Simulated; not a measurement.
# Simulated STM of C6H6 on 1T-SnS2, top site, part 3 of 3

Wanted: filled- and empty-state images of C6H6 on 1T-SnS2, top site.

Plane-wave DFT, PBE-D3(BJ), built-in PAW (the session's first sound run).

So far. Step 2 (Relaxing the slab): The gap is 1.48 eV.

## (3) Band densities for the images (continued)

Level of this step: plane-wave DFT, PBE-D3(BJ), built-in PAW; Tersoff-Hamann images.

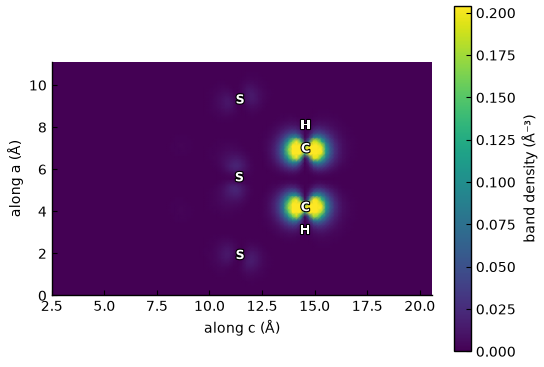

Band density in the ca plane at fractional y = 0.223, with atoms of S and C and H within 0.2 Å of it. The map starts off the cell's origin, so that atoms lie inside it. The far vacuum is left out of the map.

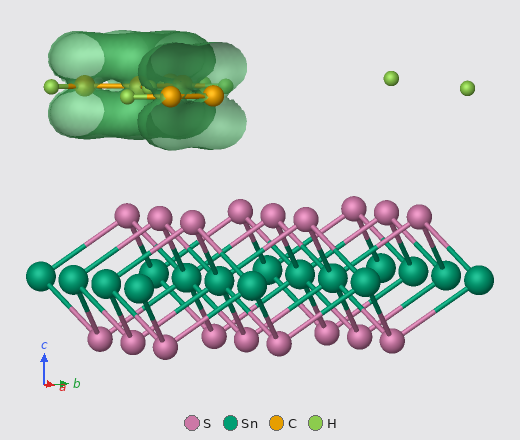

Surface of band density = 0.038 Å⁻³, which holds about 70 % of the integral of its size. Bonds to atoms that aren't drawn are left out.

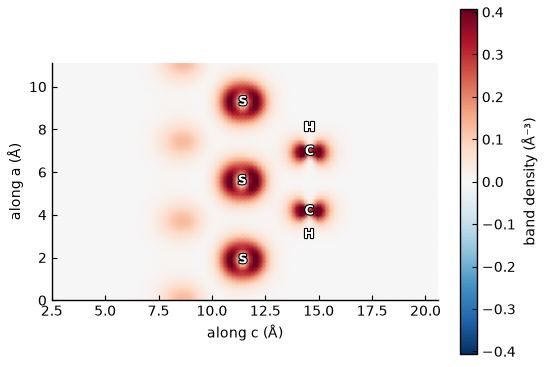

Band density in the ca plane at fractional y = 0.223, with atoms of S and C and H within 0.2 Å of it. The map starts off the cell's origin, so that atoms lie inside it. The far vacuum is left out of the map.

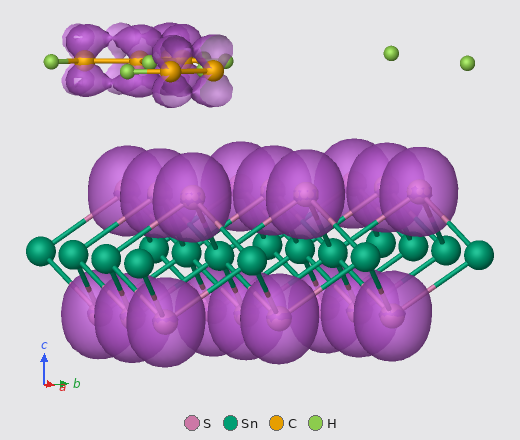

Surface of band density = 0.17 Å⁻³, which holds about 50 % of the integral of its size. Bonds to atoms that aren't drawn are left out.

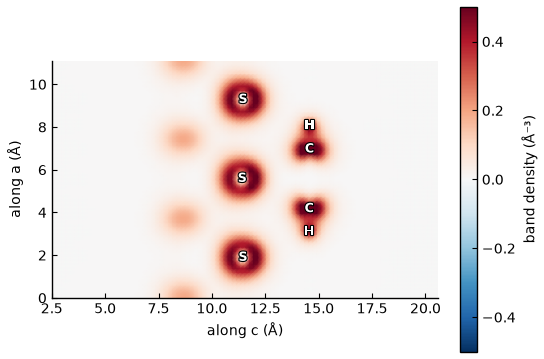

Band density in the ca plane at fractional y = 0.223, with atoms of S and C and H within 0.2 Å of it. The map starts off the cell's origin, so that atoms lie inside it. The far vacuum is left out of the map.

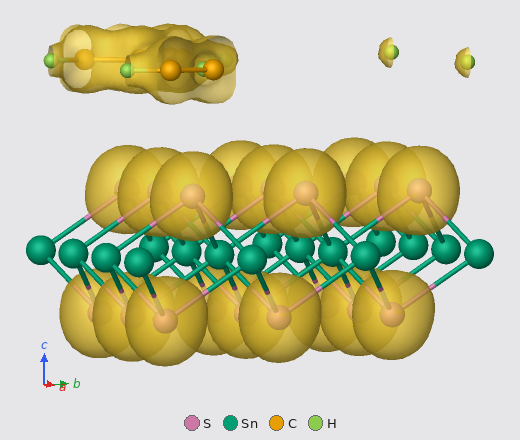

Surface of band density = 0.21 Å⁻³, which holds about 50 % of the integral of its size. Bonds to atoms that aren't drawn are left out.

Over the biases and setpoints the corrugation runs from 1.4 to 3.0 Å.

## (4) Another functional: hamiltonian.xc = "rpbe"

This step: plane-wave DFT, RPBE, built-in PAW; Tersoff-Hamann images, but for the change named below.

The geometry is kept and the functional is RPBE; other changes against the main runs: but for the change named below files and no dispersion term, which doesn't act on the electrons.

input.yaml reads:

```yaml
crystal:
  lattice:
    - [11.1, 0.0, 0.0]
    - [-5.55, 9.612881982, 0.0]
    - [0.0, 0.0, 21.9151668408]
  atoms:
    - { symbol: S, position: [0.2222222211, 0.1111111122, 0.387859242] }
    - { symbol: S, position: [0.2220892978, 0.4465411072, 0.3878508862] }
    - { symbol: S, position: [0.2215349579, 0.7786352495, 0.3886202054] }
    - { symbol: S, position: [0.5546980838, 0.1117983754, 0.3886202054] }
    - { symbol: S, position: [0.5550696319, 0.4453770834, 0.3886285155] }
    - { symbol: S, position: [0.5547176327, 0.7786157006, 0.3885902265] }
    - { symbol: S, position: [0.8867922261, 0.1112440355, 0.3878508862] }
    - { symbol: S, position: [0.8879448125, 0.4453885208, 0.3886281545] }
    - { symbol: S, position: [0.8879562499, 0.7782637015, 0.3886285155] }
    - { symbol: Sn, position: [-0.0004637746, 0.0013692487, 0.4549714962] }
    - { symbol: Sn, position: [-0.0005176256, 0.3338509589, 0.4549868341] }
    - { symbol: Sn, position: [-0.0005157337, 0.667599134, 0.4558935318] }
    - { symbol: Sn, position: [0.3325304584, 0.0008028749, 0.45569021] }
    - { symbol: Sn, position: [0.3319640846, 0.3337971079, 0.4549714962] }
    - { symbol: Sn, position: [0.3325069329, 0.6673757014, 0.4556185972] }
    - { symbol: Sn, position: [0.665957632, 0.0008264005, 0.4556185972] }
    - { symbol: Sn, position: [0.6657341993, 0.3338490671, 0.4558935318] }
    - { symbol: Sn, position: [0.6657333797, 0.6675999536, 0.4558885227] }
    - { symbol: S, position: [0.1103131202, 0.2230202131, 0.5212089815] }
    - { symbol: S, position: [0.1102983841, 0.5560550337, 0.5227845412] }
    - { symbol: S, position: [0.1102669229, 0.889986512, 0.5228210949] }
    - { symbol: S, position: [0.4433468213, 0.2230664104, 0.5228210949] }
    - { symbol: S, position: [0.4433424634, 0.5560104862, 0.5227807381] }
    - { symbol: S, position: [0.4436812611, 0.8896520722, 0.5229246115] }
    - { symbol: S, position: [0.7772782996, 0.2230349492, 0.5227845412] }
    - { symbol: S, position: [0.7769795574, 0.5563537759, 0.5230388813] }
    - { symbol: S, position: [0.7773228471, 0.88999087, 0.5227807381] }
    - { symbol: C, position: [0.1086839047, 0.3505082793, 0.6650656109] }
    - { symbol: C, position: [0.2345333364, 0.3505056927, 0.6653572162] }
    - { symbol: C, position: [0.2345355529, 0.2246499647, 0.6656570978] }
    - { symbol: C, position: [0.1086833687, 0.0987977804, 0.6656570978] }
    - { symbol: C, position: [0.9828276407, 0.0987999969, 0.6653572162] }
    - { symbol: C, position: [0.9828250541, 0.2246494286, 0.6650656109] }
    - { symbol: H, position: [0.1086948759, 0.4487049615, 0.6643378364] }
    - { symbol: H, position: [0.3327272524, 0.4487065366, 0.6648526609] }
    - { symbol: H, position: [0.3327353129, 0.2246411401, 0.6653753816] }
    - { symbol: H, position: [0.1086921932, 1.0005980204, 0.6653753816] }
    - { symbol: H, position: [0.8846267968, 1.0006060809, 0.6648526609] }
    - { symbol: H, position: [0.8846283718, 0.2246384575, 0.6643378364] }
kpoints:
  mp_grid: { grid: [6, 6, 1] }
hamiltonian:
  xc: rpbe
scf:
  occupations: { method: fermi_dirac, width: 0.05 }
  convergence: { dr2_threshold: 1.0e-09 }
  n_extra_bands: 52
efield:
  axis: 3
  dipole_correction: true
  ramp_position: 0.97
  ramp_width: 0.06
output:
  band_densities: [{ e_range: [-2.0, 0] }, { e_range: [0, 2.0] }]
  write_potential: true
  write_density: true
  volumetric_format: npy
basis:
  ecutwfc: "600 eV"
```

The run is started by

```bash
> dft run input.yaml --threads 4 --pin off --max-ram 12288MiB --backend cpu --events-out ev --progress --plain --runs-dir out
```

Numbers of over 12 decimals in the logs are rounded to 6 here.

The program printed:

```text
[...]
Crystal: 39 atoms, lattice volume = 2338.414 Å³
Basis set: ecut = 600 eV, 77943 PW (Γ)
Bands: 184, of which v1, the nominal top of the filled ones, is band 132 counted from 1 (131 counted from 0)
Symmetry: 2 space group operations
[...]
k-points: 13 of 36 (time reversal used)
[...]
SCF iter   1: F=—  HF=-72215.603022 eV  |F-HF|=—  |Δ(HF+E_count)|=         —  Δρ=2.18e-3  dr2=3.67e-1  ethr=1.77e-3  p=0.411 e·Å  D=3.18e-2 V/Å  ΔV_dip=-0.70 eV  dr2_dipole=4.49e-2  V_vac-E_F(+/−)=5.06/5.75 eV  ⟨swp⟩=7.2  Hψ=11505  notcnv=0  defer=425
[...]
SCF iter  13: F=-72215.461639 eV  HF=-72215.461639 eV  |F-HF|=2.33e-10  |Δ(HF+E_count)|=  7.86e-10  Δρ=8.03e-8  dr2=3.68e-10  ethr=1.00e-12  p=0.084 e·Å  D=6.53e-3 V/Å  ΔV_dip=-0.14 eV  dr2_dipole=6.03e-11  V_vac-E_F(+/−)=5.63/5.77 eV  ⟨swp⟩=3.0  Hψ=4330  notcnv=0
SCF 1 converged in 13 iterations: F = -72215.461639 eV  dr2 = 3.68e-10
[...]
SCF converged after 13 iterations
Free energy (F): -72215.461639 eV
[...]
Internal energy: -72215.461639 eV  (E = F + TS)
E sigma→0 (E₀):  -72215.461639 eV
Entropy (-TS):   -0.000001 eV (-0.000 meV/atom)
Fermi energy:    -1.954582 eV
Dipole field:    D = 0.006529 V/Å  (p = 0.084380 e·Å, saw-weighted, corrected)
Work function:   Φ+ = 5.6255 eV   Φ− = 5.7686 eV
[...]
--- Band table (eV; the first three rows and the last of 13) ---
  k-point 0: bands = [... 128 lower, -3.0776, -3.0776, -2.7604, -2.7603, -0.8123, -0.8119, -0.8115, -0.8038, ... 48 higher]
  k-point 1: bands = [... 128 lower, -3.0531, -3.0324, -2.7613, -2.7552, -1.0601, -0.8347, -0.8296, -0.5579, ... 48 higher]
  k-point 2: bands = [... 128 lower, -3.0030, -2.9812, -2.7632, -2.7479, -1.2231, -0.6777, -0.6707, -0.3043, ... 48 higher]
  k-point 12: bands = [... 128 lower, -2.9759, -2.9707, -2.7637, -2.7454, -1.2789, -0.4716, -0.4686, -0.4566, ... 48 higher]
--- Band densities, each state counted as filled ---
  window                                       electrons  max residual (eV)  cut levels
  e_range: [-2, 0]                             44.166667             2.3e-6           0
  e_range: [0, 2]                              17.777778             4.8e-4           0
```

The job ended after 11 min (4 threads of Arm Neoverse V1, shared host; peak memory 9.6 GiB; 43 min of CPU time).

Numbers from this step:

```yaml
dipole_along_the_normal: 0.08438 e·Å
decay_constant_at_minus_2_v: 1.485 Å⁻¹
decay_constant_at_plus_2_v: 1.142 Å⁻¹
step_between_the_vacuum_levels: -0.1431 eV
```

The gap is 1.47 eV.

## (5) Another functional: hamiltonian.xc = "lda"

This step: plane-wave DFT, LDA, built-in PAW; Tersoff-Hamann images, but for the change named below.

The geometry is kept and the functional is LDA; other changes against the main runs: but for the change named below files and no dispersion term, which doesn't act on the electrons.

Edit input.yaml of step 4 so:

```diff
@@ -48,3 +48,3 @@
 hamiltonian:
-  xc: rpbe
+  xc: lda
 scf:
```

The program printed:

```text
[...]
Crystal: 39 atoms, lattice volume = 2338.414 Å³
Basis set: ecut = 600 eV, 77943 PW (Γ)
Bands: 184, of which v1, the nominal top of the filled ones, is band 132 counted from 1 (131 counted from 0)
Symmetry: 2 space group operations
[...]
k-points: 13 of 36 (time reversal used)
[...]
SCF iter   1: F=—  HF=-70128.011524 eV  |F-HF|=—  |Δ(HF+E_count)|=         —  Δρ=4.68e-3  dr2=7.51e-1  ethr=1.77e-3  p=0.411 e·Å  D=3.18e-2 V/Å  ΔV_dip=-0.70 eV  dr2_dipole=5.25e-2  V_vac-E_F(+/−)=5.40/6.10 eV  ⟨swp⟩=6.5  Hψ=11242  notcnv=0  defer=390
[...]
SCF iter  13: F=-70127.756164 eV  HF=-70127.756164 eV  |F-HF|=5.82e-11  |Δ(HF+E_count)|=  1.02e-10  Δρ=5.65e-8  dr2=1.69e-10  ethr=1.00e-12  p=0.103 e·Å  D=7.98e-3 V/Å  ΔV_dip=-0.17 eV  dr2_dipole=3.01e-11  V_vac-E_F(+/−)=6.00/6.18 eV  ⟨swp⟩=1.0  Hψ=4752  notcnv=0
SCF 1 converged in 13 iterations: F = -70127.756164 eV  dr2 = 1.69e-10
[...]
SCF converged after 13 iterations
Free energy (F): -70127.756164 eV
[...]
Internal energy: -70127.756162 eV  (E = F + TS)
E sigma→0 (E₀):  -70127.756163 eV
Entropy (-TS):   -0.000003 eV (-0.000 meV/atom)
Fermi energy:    -2.369143 eV
Dipole field:    D = 0.007980 V/Å  (p = 0.103131 e·Å, saw-weighted, corrected)
Work function:   Φ+ = 6.0041 eV   Φ− = 6.1789 eV
[...]
--- Band table (eV; the first three rows and the last of 13) ---
  k-point 0: bands = [... 128 lower, -3.2976, -3.2976, -3.1080, -3.1078, -1.2852, -1.2848, -1.2843, -1.2776, ... 48 higher]
  k-point 1: bands = [... 128 lower, -3.2853, -3.2545, -3.1106, -3.0988, -1.5418, -1.3036, -1.2970, -1.0141, ... 48 higher]
  k-point 2: bands = [... 128 lower, -3.2335, -3.2058, -3.1148, -3.0872, -1.7098, -1.1312, -1.1226, -0.7365, ... 48 higher]
  k-point 12: bands = [... 128 lower, -3.2060, -3.1962, -3.1160, -3.0830, -1.7673, -0.9115, -0.9073, -0.8944, ... 48 higher]
--- Band densities, each state counted as filled ---
  window                                       electrons  max residual (eV)  cut levels
  e_range: [-2, 0]                             45.833333             6.5e-7           0
  e_range: [0, 2]                              18.000000             3.0e-4           0
```

The job ended after 11 min (4 threads; peak memory 9.4 GiB).

This step gave:

- dipole along the normal: 0.1031 e·Å
- decay constant at -2 V: 1.522 Å⁻¹
- decay constant at +2 V: 1.221 Å⁻¹
- step between the vacuum levels: -0.1749 eV

The gap is 1.32 eV.

## (6) A changed input

This step: plane-wave DFT, PBE-D3(BJ), built-in PAW; Tersoff-Hamann images.

A run with a changed input: it repeats the earlier run that gave the images with kpoints.mp_grid.grid from [6, 6, 1] to [2, 2, 1]; its output block differs too.

Edit input.yaml of step 5 so:

```diff
@@ -46,5 +46,6 @@
 kpoints:
-  mp_grid: { grid: [6, 6, 1] }
+  mp_grid: { grid: [2, 2, 1] }
 hamiltonian:
-  xc: lda
+  xc: pbe
+  dispersion: d3bj
 scf:
```

The program printed:

```text
[...]
Crystal: 39 atoms, lattice volume = 2338.414 Å³
Basis set: ecut = 600 eV, 77943 PW (Γ)
Bands: 184, of which v1, the nominal top of the filled ones, is band 132 counted from 1 (131 counted from 0)
Symmetry: 2 space group operations
[...]
k-points: 3 of 4
[...]
SCF iter   1: F=—  HF=-72073.609752 eV  |F-HF|=—  |Δ(HF+E_count)|=         —  Δρ=1.50e-3  dr2=3.44e-1  ethr=1.77e-3  p=0.411 e·Å  D=3.18e-2 V/Å  ΔV_dip=-0.70 eV  dr2_dipole=4.72e-2  V_vac-E_F(+/−)=5.17/5.87 eV  ⟨swp⟩=7.3  Hψ=2684  notcnv=0  defer=87
[...]
SCF iter  12: F=-72073.462999 eV  HF=-72073.462999 eV  |F-HF|=4.22e-10  |Δ(HF+E_count)|=   4.19e-9  Δρ=1.37e-7  dr2=7.85e-10  ethr=1.00e-12  p=0.093 e·Å  D=7.22e-3 V/Å  ΔV_dip=-0.16 eV  dr2_dipole=6.58e-12  V_vac-E_F(+/−)=5.77/5.93 eV  ⟨swp⟩=19.7  Hψ=3322  notcnv=0
SCF 1 converged in 12 iterations: F = -72073.462999 eV  dr2 = 7.85e-10
[...]
SCF converged after 12 iterations
Free energy (F): -72073.462999 eV
[...]
Internal energy: -72073.462996 eV  (E = F + TS)
E sigma→0 (E₀):  -72073.462998 eV
Entropy (-TS):   -0.000002 eV (-0.000 meV/atom)
Fermi energy:    -2.111683 eV
Dipole field:    D = 0.007226 V/Å  (p = 0.093380 e·Å, saw-weighted, corrected)
Work function:   Φ+ = 5.7670 eV   Φ− = 5.9253 eV
[...]
--- Band table (eV) ---
  k-point 0: bands = [... 128 lower, -3.1323, -3.1323, -2.8592, -2.8590, -0.9470, -0.9466, -0.9462, -0.9390, ... 48 higher]
  k-point 1: bands = [... 128 lower, -3.0336, -3.0271, -2.8641, -2.8408, -1.4205, -0.5944, -0.5903, -0.5787, ... 48 higher]
  k-point 2: bands = [... 128 lower, -3.0332, -3.0271, -2.8636, -2.8413, -1.4207, -0.5940, -0.5904, -0.5783, ... 48 higher]
--- Band densities, each state counted as filled ---
  window                                       electrons  max residual (eV)  cut levels
  e_range: [-2, 0]                             44.500000             1.7e-6           0
  e_range: [0, 2]                              18.000000             4.3e-4           0
```

Wall time 81 s (4 threads); peak memory 10 GiB; 5.3 min of CPU time.

```csv
quantity,this run,earlier run,difference
dipole along the normal (e·Å),0.09338,0.09208,0.0013
decay constant at -2 V (Å⁻¹),1.495,1.495,1.4e-4
decay constant at +2 V (Å⁻¹),1.181,1.168,0.013
```

What moves beyond 0.01 in its unit (for the dipole 0.5 % and 5e-5 e·Å): dipole along the normal (+0.0013 e·Å) and decay constant at +2 V (+0.0127 Å⁻¹).

The change shows in the results, which are not taken further.

## (7) The same run with other settings

Another changed input: it repeats the earlier run that gave the images with kpoints.mp_grid.grid from [6, 6, 1] to [2, 2, 1]; its output block differs too.

input.yaml is that of step 6.

The program printed:

```text
[...]
Crystal: 39 atoms, lattice volume = 2338.414 Å³
Basis set: ecut = 600 eV, 77943 PW (Γ)
Bands: 184, of which v1, the nominal top of the filled ones, is band 132 counted from 1 (131 counted from 0)
Symmetry: 2 space group operations
[...]
k-points: 3 of 4
[...]
SCF iter   1: F=—  HF=-72073.609752 eV  |F-HF|=—  |Δ(HF+E_count)|=         —  Δρ=1.50e-3  dr2=3.44e-1  ethr=1.77e-3  p=0.411 e·Å  D=3.18e-2 V/Å  ΔV_dip=-0.70 eV  dr2_dipole=4.72e-2  V_vac-E_F(+/−)=5.17/5.87 eV  ⟨swp⟩=7.3  Hψ=2684  notcnv=0  defer=87
[...]
SCF iter  12: F=-72073.462999 eV  HF=-72073.462999 eV  |F-HF|=4.22e-10  |Δ(HF+E_count)|=   4.19e-9  Δρ=1.37e-7  dr2=7.85e-10  ethr=1.00e-12  p=0.093 e·Å  D=7.22e-3 V/Å  ΔV_dip=-0.16 eV  dr2_dipole=6.58e-12  V_vac-E_F(+/−)=5.77/5.93 eV  ⟨swp⟩=19.7  Hψ=3322  notcnv=0
SCF 1 converged in 12 iterations: F = -72073.462999 eV  dr2 = 7.85e-10
[...]
SCF converged after 12 iterations
Free energy (F): -72073.462999 eV
[...]
Internal energy: -72073.462996 eV  (E = F + TS)
E sigma→0 (E₀):  -72073.462998 eV
Entropy (-TS):   -0.000002 eV (-0.000 meV/atom)
Fermi energy:    -2.111683 eV
Dipole field:    D = 0.007226 V/Å  (p = 0.093380 e·Å, saw-weighted, corrected)
Work function:   Φ+ = 5.7670 eV   Φ− = 5.9253 eV
[...]
--- Band table (eV) ---
  k-point 0: bands = [... 128 lower, -3.1323, -3.1323, -2.8592, -2.8590, -0.9470, -0.9466, -0.9462, -0.9390, ... 48 higher]
  k-point 1: bands = [... 128 lower, -3.0336, -3.0271, -2.8641, -2.8408, -1.4205, -0.5944, -0.5903, -0.5787, ... 48 higher]
  k-point 2: bands = [... 128 lower, -3.0332, -3.0271, -2.8636, -2.8413, -1.4207, -0.5940, -0.5904, -0.5783, ... 48 higher]
--- Band densities, each state counted as filled ---
  window                                       electrons  max residual (eV)  cut levels
  e_range: [-2, 0]                             44.500000             1.7e-6           0
  e_range: [0, 2]                              18.000000             4.3e-4           0
```

The job ended after 80 s (4 threads; peak memory 10 GiB; 5.3 min of CPU time).

```csv
quantity,this run,earlier run,difference
dipole along the normal (e·Å),0.09338,0.09208,0.0013
decay constant at -2 V (Å⁻¹),1.495,1.495,1.4e-4
decay constant at +2 V (Å⁻¹),1.181,1.168,0.013
```

What moves beyond 0.01 in its unit (for the dipole 0.5 % and 5e-5 e·Å): dipole along the normal (+0.0013 e·Å) and decay constant at +2 V (+0.0127 Å⁻¹).

The change shows in the results, which are not taken further.

## (8) Outcome

* filled states, sample bias -3 V, setpoint the mean density at 4 Å: corrugation 2.9 Å, highest over C
* empty states, sample bias +0.8 V, setpoint the mean density at 4 Å: corrugation 3.0 Å, highest 0.9 Å off the nearest upper atom (C)
* empty states, sample bias +2 V, setpoint the mean density at 4 Å: corrugation 1.4 Å, highest 0.7 Å off the nearest upper atom (C)
* empty states, sample bias +3 V, setpoint the mean density at 4 Å: corrugation 1.4 Å, highest 0.7 Å off the nearest upper atom (C)

What this shows: The bright spots lie over C in the filled states and over a point to the side of C in the empty states, with corrugations from 1.4 to 3.0 Å. Between 3 and 5 Å the density falls as exp(−2κz) with κ from 1.17 to 1.50 Å⁻¹, so the current drops by a factor of 10 to 20 per ångström. Biases count from the Fermi level of the run, which lies in the gap, so windows that don't reach a band edge give no image. The Tersoff-Hamann model takes an s-wave tip and leaves out forces between tip and sample. Images nearer than 3 Å are at the edge of what it can describe. The in-plane cell was held at the value typed in, not relaxed, and the relaxation gained so much energy that the layers are far from their start; the cell may be too small for them. Spin-orbit coupling is left out, which matters for the bands of elements this heavy.

[Logs are printed without paths, hosts, clocks, repeated set-up lines and the standing remarks that a program may print on its own settings, such as how far it seeks lower states.]

[Hosts, paths, dates, database ids (printed as entryN), source tags and the programs' standing remarks are cut or masked in the printed files.]
